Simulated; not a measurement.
# Fe(100) / 3 layers MgO / Al(100): current against voltage, part 3 of 3

Aim: the current through Fe(100) / 3 layers MgO / Al(100) against voltage, with the density solved under bias.

unnamed code; plane-wave DFT, PBE+D3(BJ), PAW files, collinear spin; relaxation of a short slab with its lowest layers held; PAW set soft_1 (the session's first sound run).

So far. Step 2 (Relaxing the junction's middle): The largest force component on a free atom ends at 0.020 eV/Å, under the tolerance of 0.03, after 13 steps.

## 3. Current against voltage (continued)

Level of this step: plane-wave DFT, PBE, PAW files, collinear spin; density and current solved under bias between two reservoirs (Landauer), middle relaxed in a short slab, bulk layers laid on; PAW set soft_1.

The open channels of the leads at 0 V, zone mean by energy, zero at the Fermi level:

```csv
energy (eV),channels left up,channels_left down,channels right up,channels_right down
-0.288,2.23,1.24,1.55,1.55
-0.252,2.19,1.11,1.53,1.53
-0.216,2.23,1.04,1.55,1.55
-0.180,2.21,1.01,1.53,1.53
-0.144,2.10,0.985,1.53,1.53
-0.108,2.12,0.985,1.55,1.55
-0.072,2.08,0.965,1.57,1.57
-0.036,2.04,0.945,1.59,1.59
0.000,1.95,0.905,1.61,1.61
0.036,1.82,0.825,1.62,1.62
0.072,1.73,0.81,1.70,1.70
0.108,1.56,0.835,1.67,1.67
0.144,1.44,0.815,1.65,1.65
0.180,1.29,0.855,1.72,1.72
0.216,1.18,0.875,1.72,1.72
0.252,1.12,0.935,1.72,1.72
0.288,1.09,0.885,1.72,1.72
```

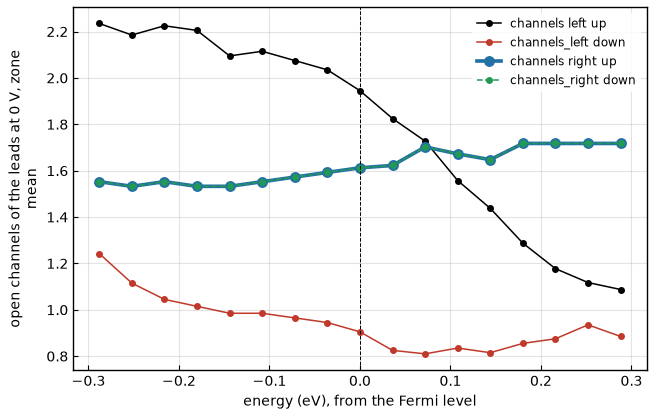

Open channels of the leads at 0 V, zone mean against energy.

The Hartree potential energy less that at 0 V, planar mean by z:

```
z (Å)  0.5 V (eV)  -0.5 V (eV)  1 V (eV)  -1 V (eV)
   10       0.254       -0.254     0.510     -0.508
   20       0.254       -0.254     0.509     -0.508
   30       0.198       -0.198     0.397     -0.397
   40      -0.245        0.245    -0.488      0.490
   50      -0.242        0.246    -0.481      0.492
   60      -0.244        0.246    -0.484      0.491
```

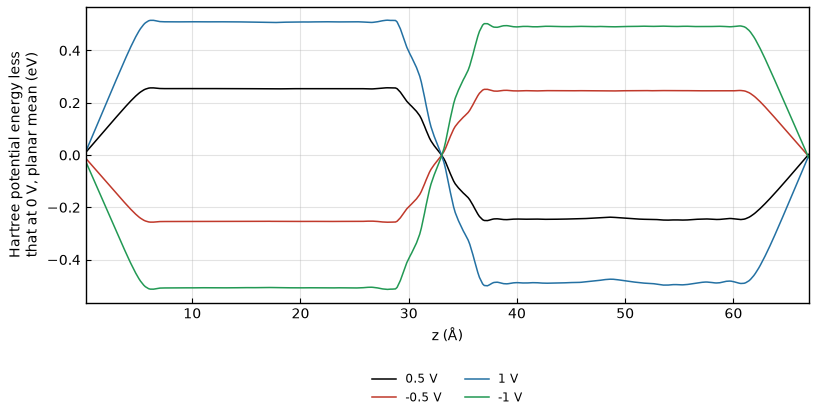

Hartree potential energy less that at 0 V, planar mean against z.

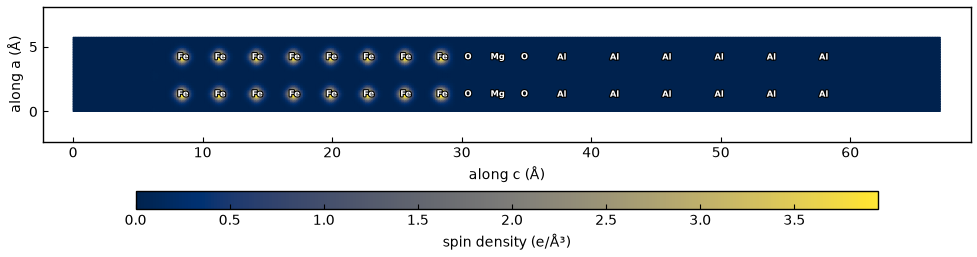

Spin density in the ca plane at fractional y = 0.000, with atoms of Fe and O and Mg and Al within 0.2 Å of it. The map starts off the cell's origin, so that atoms lie inside it.

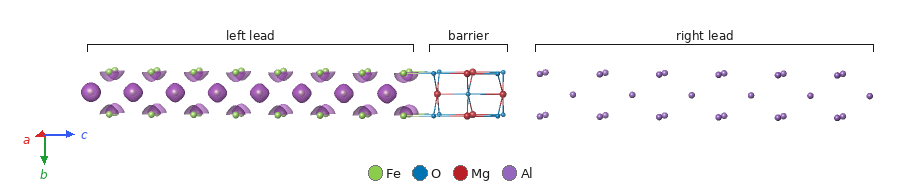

Surface of spin density = 0.68 e/Å³, which holds about 70 % of the integral of its size.

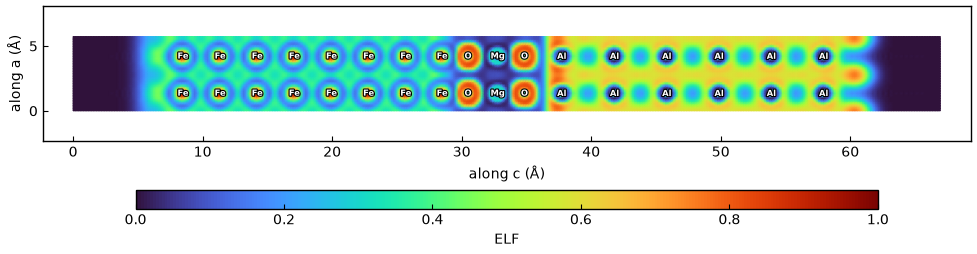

ELF in the ca plane at fractional y = 0.000, with atoms of Fe and O and Mg and Al within 0.2 Å of it. It is the smooth field of the valence electrons, not physical close to the nuclei. The map starts off the cell's origin, so that atoms lie inside it.

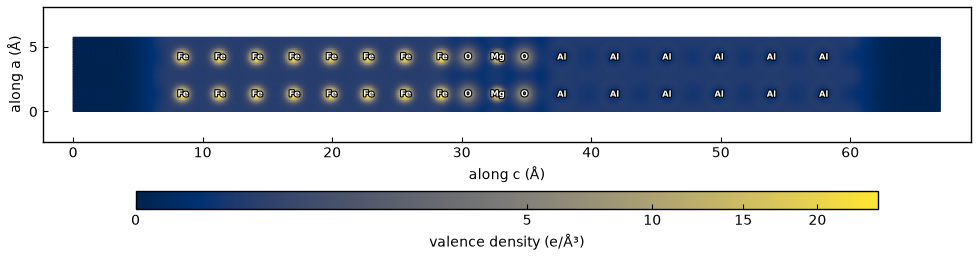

Valence density in the ca plane at fractional y = 0.000, with atoms of Fe and O and Mg and Al within 0.2 Å of it. It is the smooth field of the valence electrons, not physical close to the nuclei. The map starts off the cell's origin, so that atoms lie inside it. The colour scale is stretched toward low values.

The biased cycles converged, and the potential of a lead differs from one period to the next by at most 50 meV, within some hundredths of an eV as wanted.

By hand: at 1 V the transmission averages 0.00154 per spin between −V/2 and V/2, so I ≈ G0 T V = 7.748×10⁻⁵ S × 0.00154 × 1 V = 1.2e-7 A, against 1.2e-7 A from the program's sum.

## 4. Slope of the curve

This step: plane-wave DFT, PBE, PAW files, collinear spin; density and current solved under bias between two reservoirs (Landauer), differences of the sweep; PAW set soft_1.

The dI/dV by differences by bias:

```csv
bias (V),dI/dV by differences (G0 a cell)
-0.750,0.00164
-0.250,0.00169
0.250,0.00161
0.750,0.00150
```

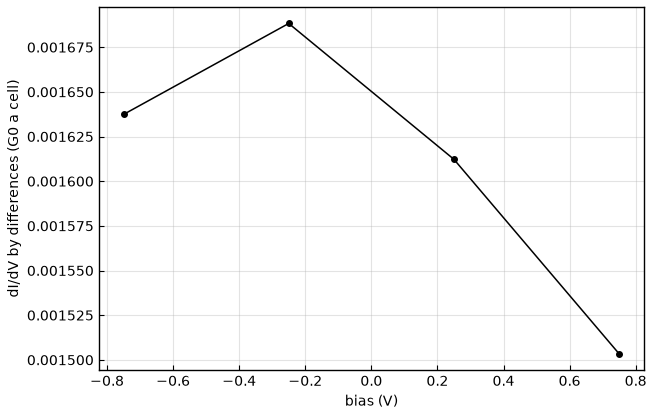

dI/dV by differences against bias.

Rectification, by row:

| \|V\| (V) | I(+V) / \|I(-V)\| |
| --- | --- |
| 0.5 | 0.9549 |
| 1 | 0.9368 |

## 5. Results

```yaml
conductance_at_0_v: 1.6e12 S/m²
current_density_at_minus_1_v: -1.57e12 A/m²
current_density_at_minus_0p5_v: -7.96e11 A/m²
current_density_at_0p5_v: 7.60e11 A/m²
current_density_at_1_v: 1.47e12 A/m²
voltage_drop_at_1_v: 0.992 V
```

In words: The junction passes 1.5e12 A/m² at 1 V and has a conductance of 1.6e12 S/m² at 0 V. With 0.0017 G0 per surface cell the junction is in the tunnelling regime. 99.2 % of the bias falls between the cuts in the two leads at 1 V, the rest at the reservoirs. From 0.5 to 1 V in size, I/V changes by a factor of 0.97 on the positive branch (near linear) and 0.98 on the negative one (near linear). At ±1 V the two directions differ by 6.7 % (8.2 % on the half mesh), too little to show a rectification. On every other k-point the current differs by up to 3.6 % (at -0.5 V), a sign, though no proof, that the mesh serves. A semilocal functional makes the barrier's gap too small, which is expected to leave the current too high. One magnetic start was tried, and the two spins conduct in parallel without mixing. The MgO is strained by -3.8 % in plane.

Wall times in the study that this comes from, which may hold more runs than are used here (cutoff 420 eV), all on 4 threads of Arm Neoverse V1, shared host:

| run | level | formula | atoms | k-mesh | wall time |
| --- | --- | --- | --- | --- | --- |
| relaxation of atoms | PBE+D3(BJ), spin-polarised | Mg3Al4Fe4O3 | 14 | 9×9×1 | 4.7 min |
| SCF and current under bias | PBE, spin-polarised | Mg3Al12Fe16O3 | 34 | 7×7×1 | 72 min |

[Logs are printed without paths, hosts, clocks, repeated set-up lines and the standing remarks that a program may print on its own settings, such as how far it seeks lower states.]

[Hosts, paths, dates, database ids (printed as entryN), source tags and the programs' standing remarks are cut or masked in the printed files.]
